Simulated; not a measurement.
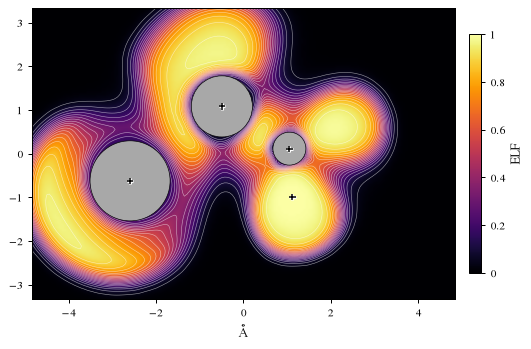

The ELF on a plane through atoms (crosses mark nuclei in the plane; grey discs cover the cores).

Theory: isolated molecule in a Gaussian basis; Kohn-Sham density functional theory, functional PBE0.

Candidates:
A. BrF₂H₃N₂Si
B. ClH₂NSiZn
C. CH₂CuGaSi (charge +1, doublet)

Question: Which system is this?

Answer: Candidate C: CH₂CuGaSi on the plane of atoms Si4, C1 and H5, which holds C, Ga, Si and H. C–Si (1.82 Å): the ELF peaks at about 0.95 between the atoms (a shared electron pair). Ga–Si (2.71 Å): the ELF peaks at about 0.90 between the atoms.

Timing: 3 timed runs behind this (inputs of 6 to 9 atoms) took 8.4 to 25 s of wall time each, on 2 threads of Arm Neoverse V2 or Intel Xeon Platinum 8375C (Ice Lake). The hosts were shared, and the program was a development build.
